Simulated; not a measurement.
# Simulated STM of Mo2CCl2 MXene, 2 layers, AB, part 3 of 3

Aim: Tersoff-Hamann images and vacuum spectra of Mo2CCl2 MXene, 2 layers, AB.

Plane-wave DFT, LDA, built-in PAW (the session's first sound run).

So far. Step 2 (Relaxing the slab): The lattice constant a goes from 3.025 to 3.297 Å. Step 3 (Band densities for the images): Over the biases and setpoints the corrugation runs from 0.030 to 0.32 Å.

**4. Varying the input**

Level of this step: plane-wave DFT, LDA, built-in PAW; Tersoff-Hamann images.

A run with a changed input: it repeats the earlier run that gave the images with kpoints.mp_grid.grid from [24, 24, 1] to [6, 6, 1]; its output block differs too.

input.yaml

```yaml
crystal:
  lattice:
    - [3.2970034931, 0.0, 0.0]
    - [-1.6485017466, 2.8552887814, 0.0]
    - [0.0, 0.0, 31.0376206245]
  atoms:
    - { symbol: Cl, position: [0.3333333333, 0.6666666667, 0.2738611991] }
    - { symbol: Mo, position: [0.6666666667, 0.3333333333, 0.3296425821] }
    - { symbol: C, position: [0.0, 0.0, 0.3594421551] }
    - { symbol: Mo, position: [0.3333333333, 0.6666666667, 0.3893071105] }
    - { symbol: Cl, position: [0.6666666667, 0.3333333333, 0.4450944476] }
    - { symbol: Cl, position: [0.6666666667, 0.3333333333, 0.5549055524] }
    - { symbol: Mo, position: [0.0, 0.0, 0.6106928895] }
    - { symbol: C, position: [0.3333333333, 0.6666666667, 0.6405578449] }
    - { symbol: Mo, position: [0.6666666667, 0.3333333333, 0.6703574179] }
    - { symbol: Cl, position: [0.0, 0.0, 0.7261388009] }
kpoints:
  mp_grid: { grid: [6, 6, 1] }
hamiltonian:
  xc: lda
scf:
  occupations: { method: fermi_dirac, width: 0.05 }
  convergence: { dr2_threshold: 1.0e-09 }
  n_extra_bands: 18
efield:
  axis: 3
  dipole_correction: true
  ramp_position: 0.97
  ramp_width: 0.06
output:
  band_densities: [{ e_range: [-2.0, 0] }, { e_range: [0, 2.0] }]
  write_potential: true
  write_density: true
  volumetric_format: npy
```

The run is started by

```bash
> dft run input.yaml --threads 2 --pin off --max-ram 3072MiB --backend cpu --events-out ev --progress --plain --runs-dir out
```

Numbers of over 12 decimals in the logs are rounded to 6 here.

Output:

```text
[...]
Crystal: 10 atoms, lattice volume = 292.185 Å³
Basis set: ecut = 420 eV, 5827 PW (Γ)
Bands: 64, of which v1, the nominal top of the filled ones, is band 46 counted from 1 (45 counted from 0)
Symmetry: 6 space group operations
k-points: 7 of 36 (time reversal used)
[...]
SCF iter   1: F=—  HF=-24038.680514 eV  |F-HF|=—  |Δ(HF+E_count)|=         —  Δρ=1.33e-2  dr2=1.57e0  ethr=1.77e-3  p=0.000 e·Å  D=1.59e-13 V/Å  ΔV_dip=-0.00 eV  dr2_dipole=2.42e-7  V_vac-E_F(+/−)=5.84/5.84 eV  ⟨swp⟩=8.1  Hψ=2267  notcnv=0  defer=19
[...]
SCF iter  10: F=-24038.439925 eV  HF=-24038.439925 eV  |F-HF|=1.09e-11  |Δ(HF+E_count)|=   1.13e-9  Δρ=1.53e-7  dr2=8.34e-11  ethr=1.09e-12  p=-0.000 e·Å  D=-1.87e-8 V/Å  ΔV_dip=0.00 eV  dr2_dipole=1.20e-12  V_vac-E_F(+/−)=4.47/4.47 eV  ⟨swp⟩=14.1  Hψ=1670  notcnv=0
SCF 1 converged in 10 iterations: F = -24038.439925 eV  dr2 = 8.34e-11
[...]
SCF converged after 10 iterations
Free energy (F): -24038.439925 eV
[...]
Internal energy: -24038.399470 eV  (E = F + TS)
E sigma→0 (E₀):  -24038.419698 eV
Entropy (-TS):   -0.040455 eV (-4.045 meV/atom)
Fermi energy:    4.857076 eV
Dipole field:    D = 0.000001 V/Å  (p = 0.000002 e·Å, saw-weighted, corrected)
Work function:   Φ+ = 4.4731 eV   Φ− = 4.4732 eV
[...]
--- Band table (eV; the first three rows and the last of 7) ---
  k-point 0: bands = [... 42 lower, 1.6999, 1.6999, 4.6539, 4.6627, 5.3811, 5.3811, 5.4036, 5.4036, ... 14 higher]
  k-point 1: bands = [... 42 lower, 2.4859, 2.4993, 4.3793, 4.4152, 4.8735, 4.9816, 5.4107, 5.4346, ... 14 higher]
  k-point 2: bands = [... 42 lower, 3.4096, 3.4193, 4.1922, 4.3061, 5.2912, 5.4062, 5.4593, 5.4763, ... 14 higher]
  k-point 6: bands = [... 42 lower, 3.0770, 3.1594, 3.1594, 3.2369, 5.8179, 5.8532, 5.8532, 5.8903, ... 14 higher]
--- Band densities, each state counted as filled ---
  window                                       electrons  max residual (eV)  cut levels
  e_range: [-2, 0]                              6.777778             6.4e-6           0
  e_range: [0, 2]                              14.055556             2.7e-4           0
```

Wall time 13 s (2 threads of AMD EPYC 7R43, shared host); peak memory 0.61 GiB.

```
                                    quantity  this run  earlier run  difference
              work function, upper face (eV)     4.473        4.493      -0.020
                decay constant at -2 V (Å⁻¹)     1.311        1.307      0.0033
corrugation at -2 V, setpoint from 2.5 Å (Å)    0.3055       0.2716       0.034
                decay constant at +2 V (Å⁻¹)     1.178        1.147       0.031
corrugation at +2 V, setpoint from 2.5 Å (Å)    0.1551       0.1669      -0.012
```

What moves beyond 0.01 in its unit (for the dipole 0.5 % and 5e-5 e·Å, for corrugations under 0.1 Å a tenth of their size): corrugation at -2 V, setpoint from 2.5 Å (+0.0339 Å), decay constant at +2 V (+0.031 Å⁻¹), work function, upper face (-0.02 eV) and corrugation at +2 V, setpoint from 2.5 Å (-0.0118 Å).

The change shows in the results, which are not taken further.

**5. Varying the input: efield.amplitude = 0.3**

Another changed input: it repeats the earlier run that gave the images with efield.amplitude to 0.3; its output block differs too.

input.yaml, as its differences from that of step 4:

```diff
@@ -17,3 +17,3 @@
 kpoints:
-  mp_grid: { grid: [6, 6, 1] }
+  mp_grid: { grid: [24, 24, 1] }
 hamiltonian:
@@ -29,2 +29,3 @@
   ramp_width: 0.06
+  amplitude: 0.3
 output:
```

Output:

```text
[...]
Crystal: 10 atoms, lattice volume = 292.185 Å³
Basis set: ecut = 420 eV, 5827 PW (Γ)
Bands: 64, of which v1, the nominal top of the filled ones, is band 46 counted from 1 (45 counted from 0)
Symmetry: 6 space group operations
k-points: 61 of 576 (time reversal used)
[...]
SCF iter   1: F=—  HF=-24049.375645 eV  |F-HF|=—  |Δ(HF+E_count)|=         —  Δρ=9.44e-2  dr2=4.39e1  ethr=3.10e-3  p=0.249 e·Å  D=1.54e-1 V/Å  ΔV_dip=-4.79 eV  dr2_dipole=3.71e-3  V_vac-E_F(+/−)=7.54/3.77 eV  ⟨swp⟩=9.3  Hψ=20812  notcnv=0  defer=94
[...]
SCF iter  12: F=-24038.512700 eV  HF=-24038.512700 eV  |F-HF|=4.37e-11  |Δ(HF+E_count)|=  4.73e-11  Δρ=9.55e-8  dr2=3.82e-11  ethr=1.09e-12  p=0.244 e·Å  D=1.51e-1 V/Å  ΔV_dip=-4.69 eV  dr2_dipole=8.05e-12  V_vac-E_F(+/−)=6.34/2.47 eV  ⟨swp⟩=16.7  Hψ=15326  notcnv=0
SCF 1 converged in 12 iterations: F = -24038.512700 eV  dr2 = 3.82e-11
[...]
SCF converged after 12 iterations
Free energy (F): -24038.512700 eV
[...]
Internal energy: -24038.478268 eV  (E = F + TS)
E sigma→0 (E₀):  -24038.495484 eV
Entropy (-TS):   -0.034433 eV (-3.443 meV/atom)
Fermi energy:    4.838132 eV
Dipole field:    D = 0.150959 V/Å  (p = 0.243755 e·Å, saw-weighted, corrected)
Work function:   not extracted (applied field tilts the vacuum); planar V_es + V_field profile in the machine report
[...]
--- Band table (eV; the first three rows and the last of 61) ---
  k-point 0: bands = [... 42 lower, 1.6926, 1.6926, 4.6422, 4.6559, 5.3679, 5.3679, 5.3965, 5.3965, ... 14 higher]
  k-point 1: bands = [... 42 lower, 1.8647, 1.8917, 4.6290, 4.6430, 5.2850, 5.3181, 5.3706, 5.3993, ... 14 higher]
  k-point 2: bands = [... 42 lower, 2.0672, 2.0934, 4.5809, 4.5964, 5.1219, 5.1746, 5.3779, 5.4068, ... 14 higher]
  k-point 60: bands = [... 42 lower, 3.0680, 3.1382, 3.1635, 3.2282, 5.8074, 5.8369, 5.8490, 5.8801, ... 14 higher]
--- Band densities, each state counted as filled ---
  window                                       electrons  max residual (eV)  cut levels
  e_range: [-2, 0]                              6.538194             4.3e-6           0
  e_range: [0, 2]                              14.472222             4.9e-4           0
```

Elapsed: 2.2 min, on 2 threads; peak memory 1.4 GiB.

This step gave:

```
energy at zero smearing : -24038.4955 eV
dipole along the normal : 0.2438 e·Å
decay constant at -2 V  : 1.422 Å⁻¹
decay constant at +2 V  : 1.280 Å⁻¹
```

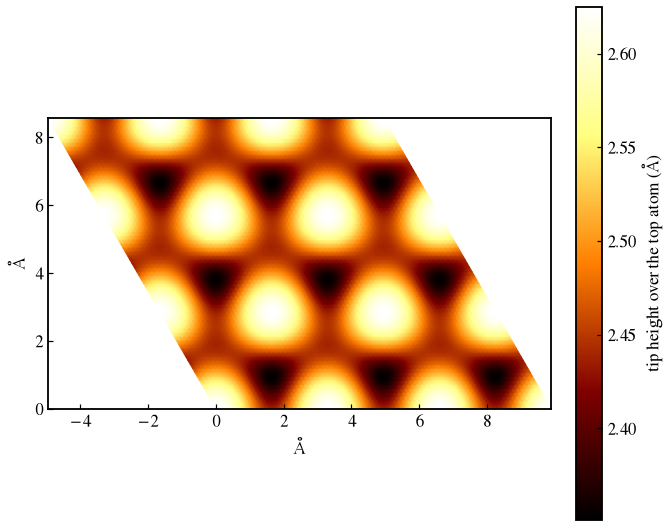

Tip height over the top atom over a1 and a2. Constant current at the density 8.360e-05 e/Å^3, sample bias -2 V. The cell is repeated, with its origin at the lower left corner.

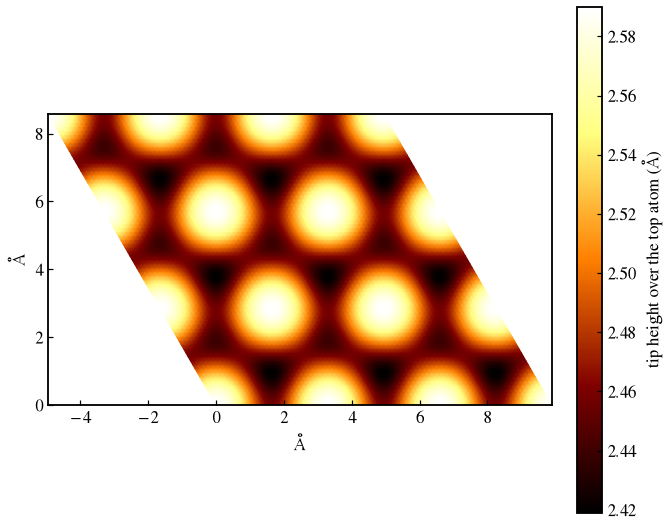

Tip height over the top atom over a1 and a2. Constant current at the density 3.561e-04 e/Å^3, sample bias +2 V. The cell is repeated, with its origin at the lower left corner.

```
                                    quantity  this run  earlier run  difference
               dipole along the normal (e·Å)    0.2438      2.26e-6        0.24
                decay constant at -2 V (Å⁻¹)     1.422        1.307        0.11
corrugation at -2 V, setpoint from 2.5 Å (Å)    0.2762       0.2716      0.0046
                decay constant at +2 V (Å⁻¹)     1.280        1.147        0.13
corrugation at +2 V, setpoint from 2.5 Å (Å)    0.1722       0.1669      0.0052
```

The applied field differs between the two, so the dipoles differ in any case.

Besides the dipole, what moves beyond 0.01 in its unit (for the dipole 0.5 % and 5e-5 e·Å, for corrugations under 0.1 Å a tenth of their size): decay constant at +2 V (+0.133 Å⁻¹) and decay constant at -2 V (+0.114 Å⁻¹).

**6. Results**

- work function: 4.49 eV
- filled states, sample bias -0.8 V, setpoint the mean density at 2.5 Å: corrugation 0.20 Å, highest over Cl
- filled states, sample bias -0.8 V, setpoint the mean density at 4 Å: corrugation 0.043 Å, highest over Cl
- filled states, sample bias -2 V, setpoint the mean density at 2.5 Å: corrugation 0.27 Å, highest over Cl
- filled states, sample bias -2 V, setpoint the mean density at 4 Å: corrugation 0.064 Å, highest over Cl
- filled states, sample bias -3 V, setpoint the mean density at 2.5 Å: corrugation 0.32 Å, highest over Cl
- filled states, sample bias -3 V, setpoint the mean density at 4 Å: corrugation 0.081 Å, highest over Cl
- empty states, sample bias +0.8 V, setpoint the mean density at 2.5 Å: corrugation 0.17 Å, highest over Cl
- empty states, sample bias +0.8 V, setpoint the mean density at 4 Å: corrugation 0.030 Å, highest over Cl
- empty states, sample bias +2 V, setpoint the mean density at 2.5 Å: corrugation 0.17 Å, highest over Cl
- empty states, sample bias +2 V, setpoint the mean density at 4 Å: corrugation 0.052 Å, highest over Cl
- empty states, sample bias +3 V, setpoint the mean density at 2.5 Å: corrugation 0.29 Å, highest over Cl
- empty states, sample bias +3 V, setpoint the mean density at 4 Å: corrugation 0.12 Å, highest over Cl

The bright spots lie over Cl in the filled states and over Cl in the empty states, with corrugations from 0.030 to 0.32 Å. Between 3 and 5 Å the density falls as exp(−2κz) with κ from 1.03 to 1.34 Å⁻¹, so the current drops by a factor of 7.8 to 15 per ångström. The Tersoff-Hamann model takes an s-wave tip and leaves out forces between tip and sample. Images nearer than 3 Å are at the edge of what it can describe. The main runs have no spin polarisation; a magnetic state could lie lower and would change these results. Spin-orbit coupling is left out, which matters for the bands of elements this heavy. The MXene's terminations sit over the metal atoms of its far layer; the site over carbon or nitrogen, which some compounds prefer, was not run.

[Logs are printed without paths, hosts, clocks, repeated set-up lines and the standing remarks that a program may print on its own settings, such as how far it seeks lower states.]

[Hosts, paths, dates, database ids (printed as entryN), source tags and the programs' standing remarks are cut or masked in the printed files.]
